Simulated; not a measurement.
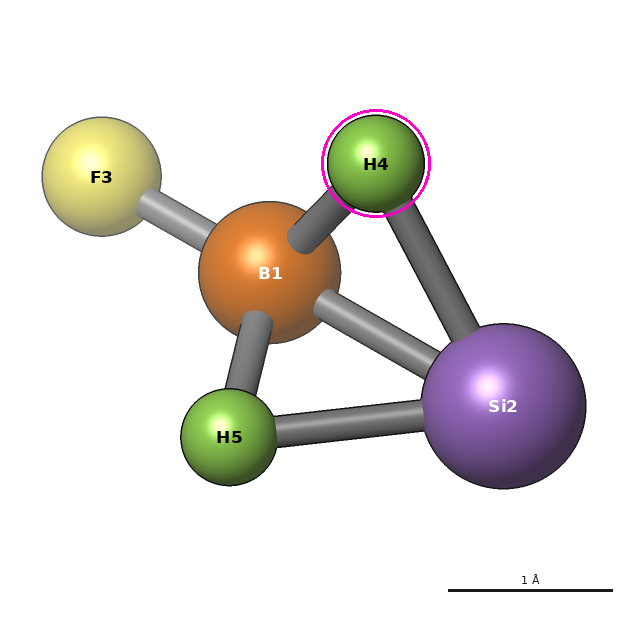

Orthographic view. Distant atoms are faded towards the background colour. The geometry was computed by an optimisation with PBE-D4/def2-SVP. No frequency run is at hand to confirm it as a minimum.

Which atoms are bonded to the circled atom?

Answer. The circled atom is H4; it is bonded to B1, Si2.

Of B1 and H5, which is nearer the viewer?

Answer. H5; the bond to B1 points away from the viewer, so it looks shorter than its 1.42 Å.

Which atom is farthest from the viewer?

Answer. F3, 1.1 Å behind the mean position.

Which two atoms are farthest apart in space?

Answer. Si2 and F3, 3.18 Å.

Timing: the run behind this (5 atoms in its input) took 14 s of wall time on 2 threads of AMD EPYC 9R45. The host was shared, so the time is rough. The program was a development build.
